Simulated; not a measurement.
Single-point calculation of Ba

System: Ba (1 atom in the cell).
Method: DFT, r2SCAN, plane waves, PAW, no spin polarisation.

Figures and captions count atoms from 1; the log counts them from 0 in places.

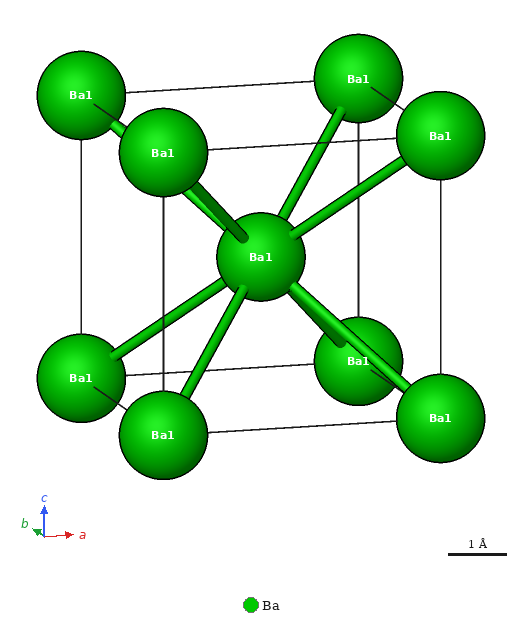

Figure 1. The structure as given in the input (ball-and-stick view of the cell 2 times as large as that of the calculation, set on its symmetry axes, seen slightly off an axis; atoms are numbered from 1 in the order of the input). An atom can appear more than once, as a periodic image. Near neighbours in the periodic cell (some may lie outside the picture): Ba has 8 Ba at 4.35 Å.

Input file
```yaml
crystal:
  lattice:
    - [-2.5099999471, 2.5099999471, 2.5099999471]
    - [2.5099999471, -2.5099999471, 2.5099999471]
    - [2.5099999471, 2.5099999471, -2.5099999471]
  atoms:
    - { symbol: Ba, position: [0.0, 0.0, 0.0] }
basis:
  ecutwfc: "29.4 Ry"
  ecutrho_ratio: 4
kpoints:
  mp_grid: { grid: [8, 8, 8] }
hamiltonian:
  xc: r2scan
scf:
  occupations: { method: gaussian, width: 0.05 }
output:
  forces: true
  stress: true
  write_density: true
  write_potential: true
  elf: true
  volumetric_format: npy
```

Hardware: 4 threads of Arm Neoverse V1, 24 GiB of memory available, shared host.

Launched with:
```bash
dft run input.yaml --threads 4 --pin off --max-ram 9216MiB --backend cpu --events-out ev --progress --plain --runs-dir out
```

What the program printed
```
Warning: basis.ecutwfc = 400.00737781602356 eV is below the records' recommended 500 eV, and the density's cutoff is lower with it unless basis.ecutrho_ratio is high enough to keep the records' density cutoff: compare with a run at a higher cutoff
Warning: basis.ecutrho_ratio = 4 (ecutrho = 1600.0295112640943 eV) is below the records' recommended 2000 eV
Engine: dft, aarch64-unknown-linux-gnu
Pseudopotentials: kind: paw
Pseudopotential: Ba, paw, valence charge 10, recommended cutoff 500 eV (meta_gga), Ba.paw
Functional definition: r2SCAN
  parameter k0 = 0.174
  parameter k1 = 0.065
  parameter a1 = 4.9479
  exchange = r2scan_x(k0 = k0, k1 = k1, a1 = a1)
  correlation = r2scan_c
Crystal: 1 atoms, lattice volume = 63.253 Å³
Basis set: ecut = 400.00737781602356 eV, 1157 PW (Γ), exchange–correlation on 120×120×120 points (64 copies of the dense FFT grid, shifted against one another)
Bands: 9, of which v1, the nominal top of the filled ones, is band 5 counted from 1 (4 counted from 0)
Symmetry: 48 space group operations
Space group: Im-3m (ITA 229), of the structure as read, at distance tolerance 4.0e-5 Å
k-points: 29 of 512
Non-local potential: Ba, projectors of the file, l = 0: 3, l = 1: 2, l = 2: 2, l = 3: 2
PAW form: soft (Blöchl's): semilocal exchange-correlation on the pseudo side does not see the compensation charge
PAW frozen core: Ba, regenerated for the run's functional (the file was generated under x = pbe(κ = 0.804, μ = 0.2195149727645171), c = pbe(β = 0.06672455060314922))
PAW one-centre angular grid: Ba, 302 points (default); XC on 160 Gauss nodes
Initial density: superposition of atomic densities (neutral atoms: chi_scale 0, normalization atom), corrected by the library's trained network
Initial wavefunctions: pseudopotential atomic-orbital guess
Functional: x = r2scan, c = r2scan; τ floored in thin density (d = 2e-4 eV/Å³)
SCF iter   1: F=—  HF=-5964.415938 eV  |F-HF|=—  |Δ(HF+E_count)|=         —  Δρ=2.99e-3  dr2=1.05e-2  dr2_τ=1.04e-3  ethr=1.77e-3  ⟨swp⟩=7.4  Hψ=2514  notcnv=0
preconditioner: auto → none  [insulator: Δε(μ)=0.226 eV  Ē_g=3.053 eV  σ=0.050 eV  W_gap=0.71  n_scr=12 (ndim 8)  ℏωp=6.6 eV  f_vac=0.000  D(μ)=1.34/eV (n_scr^D=12)  ε∞_Penn≈5.7]
SCF iter   2: F=—  HF=-5964.462608 eV  |F-HF|=—  |Δ(HF+E_count)|=   4.67e-2  Δρ=1.22e-3  dr2=1.01e-3  dr2_τ=1.53e-4  ethr=1.05e-4  ⟨swp⟩=2.8  Hψ=778  notcnv=0  defer=2
SCF iter   3: F=—  HF=-5964.463025 eV  |F-HF|=—  |Δ(HF+E_count)|=   4.17e-4  Δρ=4.81e-4  dr2=1.12e-4  dr2_τ=9.94e-6  ethr=1.01e-5  ⟨swp⟩=2.1  Hψ=491  notcnv=0  defer=2
SCF iter   4: F=—  HF=-5964.463178 eV  |F-HF|=—  |Δ(HF+E_count)|=   1.53e-4  Δρ=8.88e-5  dr2=4.73e-6  dr2_τ=2.23e-7  ethr=1.12e-6  ⟨swp⟩=2.0  Hψ=376  notcnv=0  defer=2
SCF iter   5: F=—  HF=-5964.463181 eV  |F-HF|=—  |Δ(HF+E_count)|=   3.27e-6  Δρ=1.19e-5  dr2=9.74e-8  dr2_τ=1.48e-9  ethr=4.73e-8  ⟨swp⟩=2.9  Hψ=405  notcnv=0  defer=2
SCF iter   6: F=-5964.463182 eV  HF=-5964.463182 eV  |F-HF|=1.19e-9  |Δ(HF+E_count)|=   1.52e-7  Δρ=1.36e-6  dr2=1.37e-9  dr2_τ=4.06e-11  ethr=9.74e-10  ⟨swp⟩=6.8  Hψ=1826  notcnv=0
SCF 1 converged in 6 iterations: F = -5964.463182 eV  dr2 = 1.37e-9
  greatest PAW one-centre occupation: 0.952 electrons in one spin orbital (limit 2), on the Ba atom at site 0 (counted from 0), in its partial waves of l = 0
```

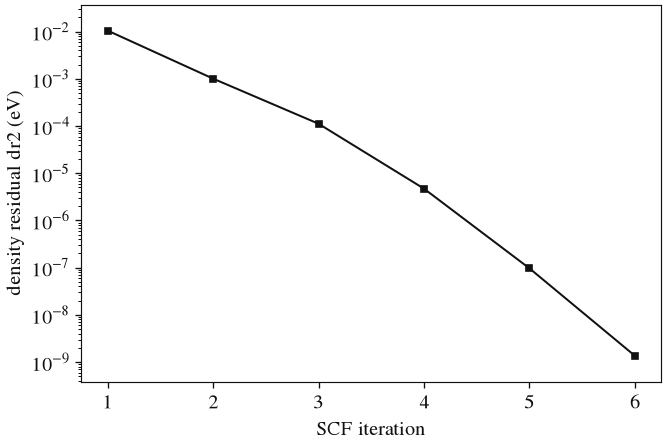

Figure 2. Convergence of the self-consistent field: density residual dr2 against the SCF iteration. The residual falls at every step.

```
SCF converged after 6 iterations
Free energy (F): -5964.463182 eV
Harris-Foulkes:  -5964.463182 eV  (|F-HF|=1.19e-9)
Internal energy: -5964.461788 eV  (E = F + TS)
E sigma→0 (E₀):  -5964.462485 eV
Entropy (-TS):   -0.001394 eV (-1.394 meV/atom)
Fermi energy:    5.818261 eV
--- Per-component energies (eV) ---
  E_band       = -90.364945
  E_kinetic    = 166.320510
  E_local      = -376.579519  (includes V_loc(G=0)·N_el)
  E_nonlocal   = 55.848903
  E_hartree    = 118.472277
  E_xc         = -155.044405
  E_vxc        = -144.776192  (∫ρ·V_xc dr)
  E_paw        = -5251.601038  (= ΣΔE_a)
  E_vpaw       = -35.318384  (= ΣTr[D̂ρ^β])
  E_aug_tail   = -0.000002  (compensation charges beyond the density's cutoff)
  E_vtau       = 7.195091  (kinetic-family band-sum trace: ∫τ·v_τ [+ j·A + Jᵃ·Aᵃ] dr)
  E_ewald      = -521.948930
  E_core_change = 0.070416  (= ΣΔE_core)
  E_smearing   = -0.001394  (= −TS)
  E_closure    = 0.000000  (closes the sum)
  Σ components = -5964.463182   (vs F -5964.463182, Δ=0.00e0)
--- Forces (eV/Å), atoms counted from 1 ---
  atom   1  Ba    -0.00000000    -0.00000000    -0.00000000
  max |Σ_I F_I| component: 5.01e-33 eV/Å
--- Stress (GPa, compression-positive) ---
        0.190527       0.000000      -0.000000
       -0.000000       0.190527      -0.000000
       -0.000000       0.000000       0.190527
  P = ⅓ Tr σ = 0.1905 GPa (1.905 kbar)
--- Band table (eV; the first three rows and the last of 29) ---
  k-point 0: bands = ["-24.0182", "-8.5713", "-8.5713", "-8.5713", "3.0218", "8.0143", "8.0143", "8.0143", "9.3507"]
  k-point 1: bands = ["-24.0114", "-8.6447", "-8.5931", "-8.5721", "3.3207", "7.7525", "7.7916", "8.3008", "9.0147"]
  k-point 2: bands = ["-23.9950", "-8.8148", "-8.6450", "-8.5740", "4.0807", "7.1333", "7.2704", "9.1191", "9.1229"]
  k-point 28: bands = ["-23.9385", "-8.8878", "-8.8878", "-8.8878", "5.2619", "5.2619", "10.2347", "10.2347", "10.2347"]
```

File v_z.tsv
```
# z_ang	v_es[eV]	v_tot[eV]
# format = dft-planar-average/11
# xc	r2scan
# density_cutoff_ev	1600.0295112640943
# datasets	Ba=:simpson_from_first_knot:soft:shift=0
# lattice	-2.509999947	2.509999947	2.509999947
# lattice	2.509999947	-2.509999947	2.509999947
# lattice	2.509999947	2.509999947	-2.509999947
# sites	1
# site	56	0.000000000	0.000000000	0.000000000
0.000000	-2.522156e0	-1.248050e1
0.144915	-2.391384e0	-1.231565e1
0.289830	-2.005725e0	-1.179879e1
0.434745	-1.382953e0	-1.096927e1
0.579660	-5.477931e-1	-9.858202e0
0.724575	4.691084e-1	-8.457424e0
0.869489	1.623786e0	-6.872530e0
1.014404	2.845343e0	-5.195645e0
1.159319	4.029042e0	-3.549389e0
1.304234	5.056728e0	-2.096444e0
1.449149	5.848873e0	-8.838940e-1
1.594064	6.412065e0	-7.120640e-3
1.738979	6.809762e0	5.398180e-1
1.883894	7.081310e0	9.197974e-1
2.028809	7.239661e0	1.104237e0
2.173724	7.291896e0	1.124800e0
2.318639	7.239661e0	1.104237e0
2.463554	7.081310e0	9.197974e-1
2.608468	6.809762e0	5.398180e-1
2.753383	6.412065e0	-7.120640e-3
2.898298	5.848873e0	-8.838940e-1
3.043213	5.056728e0	-2.096444e0
3.188128	4.029042e0	-3.549389e0
3.333043	2.845343e0	-5.195645e0
3.477958	1.623786e0	-6.872530e0
3.622873	4.691084e-1	-8.457424e0
3.767788	-5.477931e-1	-9.858202e0
3.912703	-1.382953e0	-1.096927e1
4.057618	-2.005725e0	-1.179879e1
4.202533	-2.391384e0	-1.231565e1
```

Summary

```csv
quantity,value
outcome,converged
space group (tolerance 0.01 Å),Im-3m (229)
electrons treated,10
free energy,−5964.4632 eV
Fermi energy,5.818 eV
pressure,0.19 GPa
largest force (length of the vector),under 0.001 eV/Å
wall time,2 s (CPU time 5 s)
peak memory,0.41 GiB
```

Remarks

Settings chosen away from the usual ones: kpoints.mp_grid.grid = [8, 8, 8], basis.ecutwfc = "29.4 Ry". These settings are looser than, or depart from, a standard set-up, so the numbers are not reference values for this system. The program warns: the cutoff is below the recommended one.
